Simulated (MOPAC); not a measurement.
**Energy and gradient calculation, with input and output: CH3Cl2Si**

- system: CH3Cl2Si, multiplicity 2, SMILES C[Si](Cl)Cl
- method: PM7, unrestricted, dispersion built in (MOPAC 23.2.5)

The geometry comes from this level: GFN2-xTB.

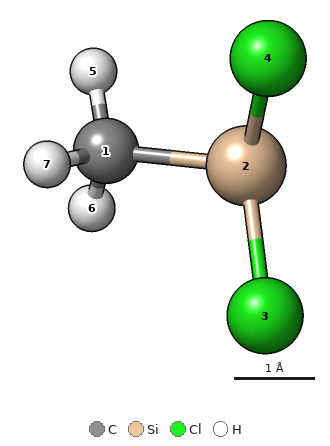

Figure 1. The structure (ball-and-stick view, seen at a tilt; atoms are numbered from 1 in the order of the input). Bond lengths as drawn: Cl–Si 2.04 Å, C–H 1.09 Å and C–Si 1.90 Å.

## The input (calc.mop)
```
1SCF GRADIENTS DISP DOUBLET BONDS UHF PM7 AUX(PRECISION=9) THREADS=1


C     -0.177890 +1     0.865500 +1    -0.131660 +1
Si    -0.291140 +1    -0.926500 +1     0.504110 +1
Cl     1.425350 +1    -1.415330 +1     1.492580 +1
Cl    -0.510340 +1    -2.204250 +1    -1.071310 +1
H     -1.075310 +1     1.149520 +1    -0.671980 +1
H     -0.039960 +1     1.564820 +1     0.686650 +1
H      0.669290 +1     0.966230 +1    -0.808390 +1
```

Hardware: 1 thread of Intel Xeon @ 2.50GHz (Skylake/Cascade Lake), 64 GiB of memory available, shared host.

Launch command:
```bash
mopac calc.mop
```

## The program's output
```
MOPAC v23.2.5
PM7 CALCULATION RESULTS

 *  PM7        - The PM7 Hamiltonian to be used
 *  DOUBLET    - SPIN STATE DEFINED AS A DOUBLET
 *  UHF        - UNRESTRICTED HARTREE-FOCK CALCULATION
 *  1SCF       - DO 1 SCF AND THEN STOP
 *  THREADS=1  - MULTI-THREADING NOT USED
 *  AUX        - OUTPUT AUXILIARY INFORMATION
 *  GRADIENTS  - ALL GRADIENTS TO BE PRINTED
 *  DISP       - PRINT DISPERSION AND HYDROGEN BOND ENERGIES
 *  BONDS      - FINAL BOND-ORDER MATRIX TO BE PRINTED
1SCF GRADIENTS DISP DOUBLET BONDS UHF PM7 AUX(PRECISION=9) THREADS=1

   ATOM   CHEMICAL          X               Y               Z
  NUMBER   SYMBOL      (ANGSTROMS)     (ANGSTROMS)     (ANGSTROMS)

     1       C         -0.17789000  *   0.86550000  *  -0.13166000  *
     2      Si         -0.29114000  *  -0.92650000  *   0.50411000  *
     3      Cl          1.42535000  *  -1.41533000  *   1.49258000  *
     4      Cl         -0.51034000  *  -2.20425000  *  -1.07131000  *
     5       H         -1.07531000  *   1.14952000  *  -0.67198000  *
     6       H         -0.03996000  *   1.56482000  *   0.68665000  *
     7       H          0.66929000  *   0.96623000  *  -0.80839000  *

          CARTESIAN COORDINATES

    NO.       ATOM           X           Y           Z

     1         C         -0.1779      0.8655     -0.1317
     2        Si         -0.2911     -0.9265      0.5041
     3        Cl          1.4254     -1.4153      1.4926
     4        Cl         -0.5103     -2.2043     -1.0713
     5         H         -1.0753      1.1495     -0.6720
     6         H         -0.0400      1.5648      0.6867
     7         H          0.6693      0.9662     -0.8084

           Empirical Formula: C H3 Si Cl2  =     7 atoms

      MOLECULAR POINT GROUP   :   Cs

 DOUBLET STATE CALCULATION

          UHF CALCULATION, NO. OF ALPHA ELECTRONS =   13
                           NO. OF BETA  ELECTRONS =   12

 -------------------------------------------------------------------------------
 1SCF GRADIENTS DISP DOUBLET BONDS UHF PM7 AUX(PRECISION=9) THREADS=1

     1SCF WAS SPECIFIED, SO BFGS WAS NOT USED
     SCF FIELD WAS ACHIEVED

                              PM7 CALCULATION

          FINAL HEAT OF FORMATION =        -58.05931 KCAL/MOL =    -242.92017 KJ/MOL

          TOTAL ENERGY            =     -18454.83150 KCAL/MOL = ELECTRONIC ENERGY + CORE-CORE REPULSION
          ENERGY OF ATOMS         =      18397.12100 KCAL/MOL
                              SUM =        -57.71050 KCAL/MOL
          DISPERSION ENERGY       =         -0.34881 KCAL/MOL
                              SUM =        -58.05931 KCAL/MOL = FINAL HEAT OF FORMATION

          TOTAL ENERGY            =       -800.27724 EV
          ELECTRONIC ENERGY       =      -2033.35326 EV
          CORE-CORE REPULSION     =       1233.07602 EV
          COSMO AREA              =        127.98 SQUARE ANGSTROMS
          COSMO VOLUME            =        120.62 CUBIC ANGSTROMS

          GRADIENT NORM           =         83.95677          =       31.73268 PER ATOM
          IONIZATION POTENTIAL    =         10.292923 EV
          ALPHA SOMO LUMO (EV)    =        -10.293 -1.086
          BETA  SOMO LUMO (EV)    =        -11.510 -2.062
          NO. OF ALPHA ELECTRONS  =         13
          NO. OF BETA  ELECTRONS  =         12
          MOLECULAR WEIGHT        =        114.0262         POINT GROUP:  Cs

          MOLECULAR DIMENSIONS (Angstroms)

            Atom       Atom       Distance
            H     6   Cl     4     4.18540
            H     5   Cl     3     4.03283
            H     7   Si     2     1.92627

          SCF CALCULATIONS        =          1

          WALL-CLOCK TIME         =      0.023 SECONDS
          COMPUTATION TIME        =      0.021 SECONDS

          LARGEST ATOMIC GRADIENTS

          Atom     Label                     Cartesian Gradients           Cartesian Coordinates       |Gradient|
                                           X          Y          Z        X          Y          Z

             2      Si                 -41.303    -11.922     34.903   -0.29114   -0.92650    0.50411     55.374
             1       C                  11.613     41.979    -21.545   -0.17789    0.86550   -0.13166     48.593
             4      Cl                   6.361    -11.362    -20.620   -0.51034   -2.20425   -1.07131     24.388
             3      Cl                  23.826     -4.177      2.549    1.42535   -1.41533    1.49258     24.324
             6       H                  -1.686     -9.322     -8.432   -0.03996    1.56482    0.68665     12.682
             5       H                   9.675     -4.648      6.503   -1.07531    1.14952   -0.67198     12.550
             7       H                  -8.486     -0.548      6.642    0.66929    0.96623   -0.80839     10.790

       FINAL  POINT  AND  DERIVATIVES

   PARAMETER     ATOM    TYPE            VALUE        GRADIENT
      1          1  C    CARTESIAN X    -0.177890     11.612908  KCAL/ANGSTROM
      2          1  C    CARTESIAN Y     0.865500     41.979178  KCAL/ANGSTROM
      3          1  C    CARTESIAN Z    -0.131660    -21.544606  KCAL/ANGSTROM
      4          2 Si    CARTESIAN X    -0.291140    -41.302633  KCAL/ANGSTROM
      5          2 Si    CARTESIAN Y    -0.926500    -11.922374  KCAL/ANGSTROM
      6          2 Si    CARTESIAN Z     0.504110     34.903054  KCAL/ANGSTROM
      7          3 Cl    CARTESIAN X     1.425350     23.826492  KCAL/ANGSTROM
      8          3 Cl    CARTESIAN Y    -1.415330     -4.176696  KCAL/ANGSTROM
      9          3 Cl    CARTESIAN Z     1.492580      2.549232  KCAL/ANGSTROM
     10          4 Cl    CARTESIAN X    -0.510340      6.360934  KCAL/ANGSTROM
     11          4 Cl    CARTESIAN Y    -2.204250    -11.362488  KCAL/ANGSTROM
     12          4 Cl    CARTESIAN Z    -1.071310    -20.620453  KCAL/ANGSTROM
     13          5  H    CARTESIAN X    -1.075310      9.675081  KCAL/ANGSTROM
     14          5  H    CARTESIAN Y     1.149520     -4.647501  KCAL/ANGSTROM
     15          5  H    CARTESIAN Z    -0.671980      6.503045  KCAL/ANGSTROM
     16          6  H    CARTESIAN X    -0.039960     -1.686327  KCAL/ANGSTROM
     17          6  H    CARTESIAN Y     1.564820     -9.322137  KCAL/ANGSTROM
     18          6  H    CARTESIAN Z     0.686650     -8.431831  KCAL/ANGSTROM
     19          7  H    CARTESIAN X     0.669290     -8.486457  KCAL/ANGSTROM
     20          7  H    CARTESIAN Y     0.966230     -0.547984  KCAL/ANGSTROM
     21          7  H    CARTESIAN Z    -0.808390      6.641557  KCAL/ANGSTROM

   ATOM   CHEMICAL          X               Y               Z
  NUMBER   SYMBOL      (ANGSTROMS)     (ANGSTROMS)     (ANGSTROMS)

     1       C         -0.17789000  *   0.86550000  *  -0.13166000  *
     2      Si         -0.29114000  *  -0.92650000  *   0.50411000  *
     3      Cl          1.42535000  *  -1.41533000  *   1.49258000  *
     4      Cl         -0.51034000  *  -2.20425000  *  -1.07131000  *
     5       H         -1.07531000  *   1.14952000  *  -0.67198000  *
     6       H         -0.03996000  *   1.56482000  *   0.68665000  *
     7       H          0.66929000  *   0.96623000  *  -0.80839000  *

                             CARTESIAN COORDINATES

   1    C       -0.177890000     0.865500000    -0.131660000
   2   Si       -0.291140000    -0.926500000     0.504110000
   3   Cl        1.425350000    -1.415330000     1.492580000
   4   Cl       -0.510340000    -2.204250000    -1.071310000
   5    H       -1.075310000     1.149520000    -0.671980000
   6    H       -0.039960000     1.564820000     0.686650000
   7    H        0.669290000     0.966230000    -0.808390000

           Empirical Formula: C H3 Si Cl2  =     7 atoms

      MOLECULAR POINT GROUP   :   Cs

          ALPHA EIGENVALUES
 -27.01468 -25.56098 -25.34870 -15.33656 -15.02522 -14.77161 -13.58799 -13.54252
 -12.86176 -11.93616 -11.71813 -11.55494 -10.29292  -1.08565  -0.45355   3.16754
   5.22449   5.23413   6.40884  19.82627  19.86633  20.18790  20.46083  21.06611
  69.02310  69.15190  69.48709  69.74586  69.76599  69.91243  70.12903  70.16904
  70.49026  70.54752

           BETA EIGENVALUES
 -26.95470 -25.40354 -25.27396 -15.42565 -15.00740 -14.49512 -13.56959 -13.52657
 -12.30922 -11.81511 -11.62329 -11.51018  -2.06162  -0.95796  -0.33191   3.37244
   5.23695   5.24200   6.41862  20.21605  20.24303  20.56164  20.63632  21.28752
  69.03152  69.16874  69.49459  69.77073  69.79267  69.92382  70.14643  70.18395
  70.51656  70.57135

              NET ATOMIC CHARGES AND DIPOLE CONTRIBUTIONS

  ATOM NO.   TYPE          CHARGE      No. of ELECS.   s-Pop       p-Pop       d-Pop
    1          C          -0.546992        4.5470     1.03928     3.50771
    2         Si           0.304668        3.6953     0.81537     2.69155     0.18842
    3         Cl          -0.147550        7.1475     1.97924     5.16613     0.00218
    4         Cl          -0.147533        7.1475     1.97924     5.16612     0.00218
    5          H           0.177201        0.8228     0.82280
    6          H           0.177244        0.8228     0.82276
    7          H           0.182963        0.8170     0.81704
 DIPOLE           X         Y         Z       TOTAL
 POINT-CHG.    -0.968     2.095     0.087     2.310
 HYBRID        -0.328    -0.082     0.272     0.434
 SUM           -1.296     2.013     0.359     2.421

          ATOMIC ORBITAL ELECTRON POPULATIONS

     Atom    s        px        py        pz      x^2-y^2     xz        z^2       yz        xy
    1  C   1.03928   1.18459   1.14757   1.17555
    2 Si   0.81537   0.93249   0.88875   0.87031   0.04279   0.03149   0.03737   0.04061   0.03615
    3 Cl   1.97924   1.45352   1.90721   1.80541   0.00040   0.00076   0.00021   0.00037   0.00042
    4 Cl   1.97924   1.93004   1.69604   1.54003   0.00055   0.00025   0.00039   0.00083   0.00016
    5  H   0.82280
    6  H   0.82276
    7  H   0.81704

                    (SZ)    =    0.500000
                    (S**2)  =    0.751394

          ATOMIC ORBITAL SPIN POPULATIONS

    Atom   Total    s     px     py     pz   x^2-y^2  xz     z^2    yz     xy
         Atomic
    1  C -0.0055 -0.001  0.001 -0.004 -0.003
    2 Si  0.9244  0.116  0.479  0.022  0.310 -0.000  0.000 -0.001 -0.000 -0.000
    3 Cl  0.0344  0.001  0.000  0.002  0.031  0.000  0.000  0.000 -0.000  0.000
    4 Cl  0.0344  0.001  0.030  0.005 -0.002  0.000  0.000  0.000  0.000 -0.000
    5  H  0.0017  0.002
    6  H  0.0016  0.002
    7  H  0.0090  0.009

          BONDING CONTRIBUTION OF EACH ALPHA M.O.

  0.5445  0.0891  0.6759  0.7850  0.9342  0.8142  0.8519  0.7428  0.1332  0.0643
  0.3337  0.0917  0.0535 -0.9204 -0.9947 -0.9482 -0.9706 -0.9666 -0.9337 -0.0642
 -0.0592 -0.0535 -0.0817 -0.1142 -0.0012 -0.0006 -0.0006 -0.0002 -0.0002 -0.0009
 -0.0011 -0.0013 -0.0006 -0.0004

          BONDING CONTRIBUTION OF EACH BETA  M.O.

  0.5882  0.0933  0.6436  0.7904  0.9346  0.9410  0.8412  0.7408  0.2494  0.1260
  0.3399  0.1109 -0.3625 -0.9112 -0.9813 -0.9169 -0.9648 -0.9582 -0.9291 -0.0683
 -0.0598 -0.0493 -0.0820 -0.1095 -0.0011 -0.0006 -0.0006 -0.0002 -0.0002 -0.0008
 -0.0006 -0.0014 -0.0006 -0.0003

            (VALENCIES)   BOND ORDERS

     1  C     (3.910)     2 Si 1.071     5  H 0.960     6  H 0.960     7  H 0.954     3 Cl 0.019     4 Cl 0.019

     2 Si     (4.182)     3 Cl 1.102     4 Cl 1.102     1  C 1.071     7  H 0.021     6  H 0.020     5  H 0.020

     3 Cl     (1.178)     2 Si 1.102     4 Cl 0.038     1  C 0.019

     4 Cl     (1.178)     2 Si 1.102     3 Cl 0.038     1  C 0.019

     5  H     (0.969)     1  C 0.960     2 Si 0.020

     6  H     (0.969)     1  C 0.960     2 Si 0.020

     7  H     (0.967)     1  C 0.954     2 Si 0.021

 *                    *
 * JOB ENDED NORMALLY *
 *                    *

 TOTAL JOB TIME:             0.03 SECONDS

 == MOPAC DONE ==
```

## Summary

```csv
quantity,value
outcome,converged
total energy,−29.409646 hartree
dispersion energy,−0.000556 hartree
heat of formation,−58.06 kcal/mol
basis functions,34
largest force,2.401 eV/Å
⟨S²⟩,0.751
dipole moment,2.42 D
peak memory,0.11 GiB
```

## Remarks

MOPAC's energies along a path are heats of formation.
